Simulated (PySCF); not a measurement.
**C₇H₉Cl₃Zr: density, localisation and related maps**

Input file:

```
{"job": {"kind": "uv", "xc": "B3LYP", "basis": "def2-SVPD", "ip": false, "nstates": 10}, "charge": 0, "multiplicity": 1}
Zr     0.236083     0.285870    -1.585520
C      2.027094    -1.624805     0.730114
C      0.962178    -0.581224     0.636788
C     -0.437074    -0.805514     0.537560
C     -1.113041     0.444473     0.496094
C     -2.589625     0.654478     0.405196
C     -0.115739     1.453014     0.566231
C      1.152268     0.826546     0.649349
H      2.966607    -1.277763     0.278663
H      2.226234    -1.870297     1.785839
H      1.725692    -2.553205     0.224368
H     -0.917524    -1.782260     0.486140
H     -3.028376     0.716694     1.414277
H     -2.828521     1.586973    -0.124753
H     -3.080497    -0.176275    -0.121238
H     -0.300410     2.526326     0.534511
H      2.116528     1.332868     0.689444
Cl     2.471939     0.279390    -2.347726
Cl    -0.807911     2.161551    -2.568088
Cl    -0.803446    -1.582680    -2.587909
```

Run with:

```sh
OMP_NUM_THREADS=1 python probes_run.py task.json out
```

Geometry: PBE0-D3(BJ)/def2-SVP; core potentials replace the inner electrons of Zr.

All numbers below come from PySCF 2.14.0, B3LYP/def2-SVPD, SCF density, gas phase, scalar-relativistic core potentials on the heavy atoms.

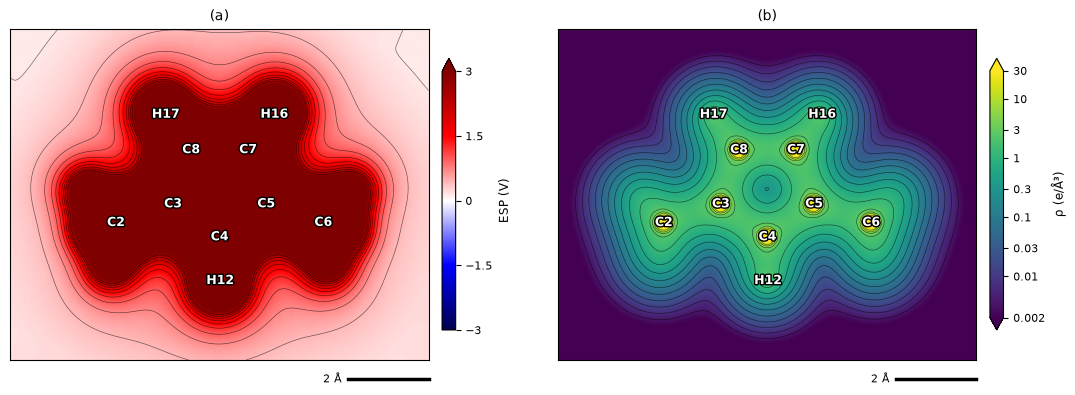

Figure 1. (a) electrostatic potential; (b) electron density on the plane of atoms C7, C8 and H17.

Read the bonding off the picture.

Answer. The plane passes through C and H nuclei.
C–C (1.42 Å): ρ is about 2 e/Å³ halfway.
C–H (1.09 Å): ρ is about 2 e/Å³ halfway.
C–C (1.49 Å): ρ is about 1.7 e/Å³ halfway.
The potential has no marked negative region in this plane.

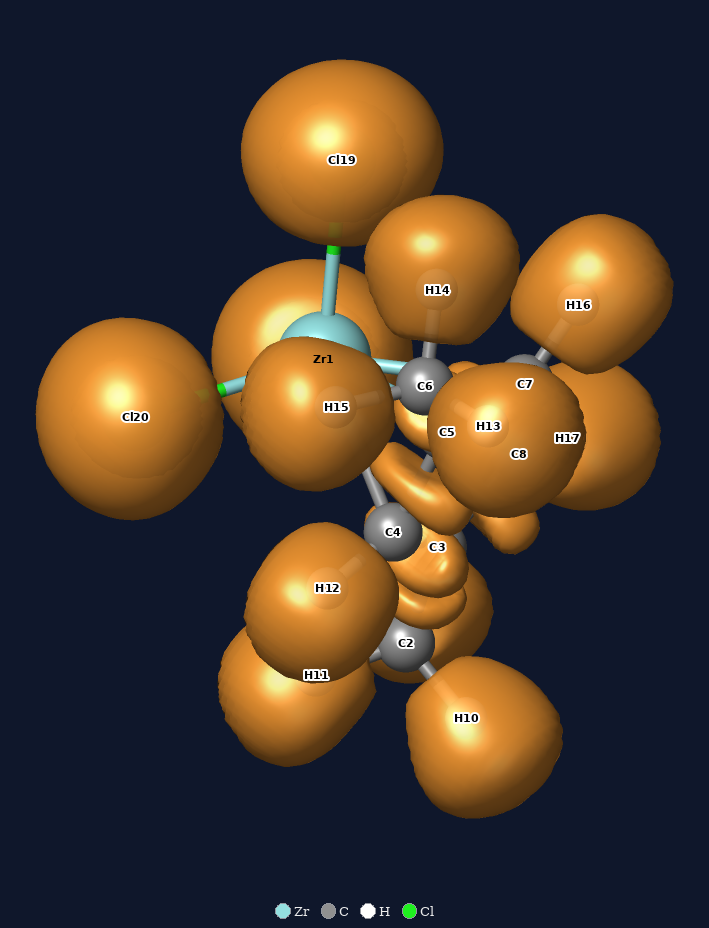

Figure 2. Isosurface of the electron localisation function at 0.8 (orange), seen at an oblique angle. Only the valence region is drawn (cores and ρ < 0.01 e/Å³ removed).

Identify the bonds, lone pairs and shells in this picture.

Answer. At this value the surface marks out seven regions between bonded C–C atoms (shared pairs), nine regions around hydrogen nuclei and three regions wrapped around Cl (the valence shell of each). Profiles from the grid: C–C (1.42 Å): the ELF peaks at about 0.95 between the atoms; localised, covalent bonding. Zr–Cl (2.36 Å): the ELF peaks at about 0.85 in the valence shell of Cl, 0.8 Å from its nucleus, and is about 0.30 at the midpoint.

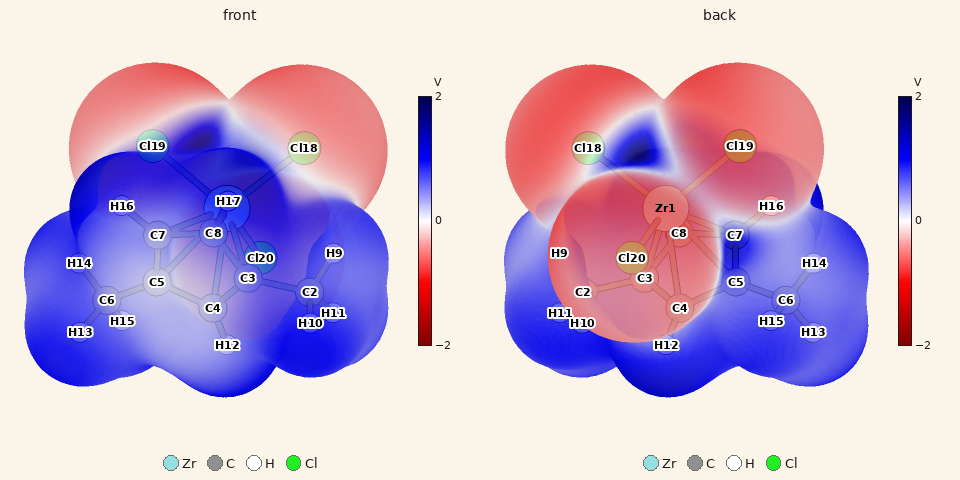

Figure 3. The molecular electrostatic potential painted on the density surface at 0.002 e/bohr³, seen from the front and from behind; the colour scale runs from red (negative) to blue (positive).

Which sites attract a positive test charge, and which a negative one?

Answer. A positive charge is drawn to the negative regions and a negative charge to the positive ones. The most negative region (about −0.7 V) lies over Cl18, Cl19 and Cl20, the most positive (about +1.5 V) over Zr1.

The TDDFT B3LYP/def2-SVPD run behind this (20 atoms in its input) needed 5.4 min of wall time on one thread of Arm Neoverse N1, with a peak memory of 1.6 GiB. The host was shared with other jobs, which can slow a run.
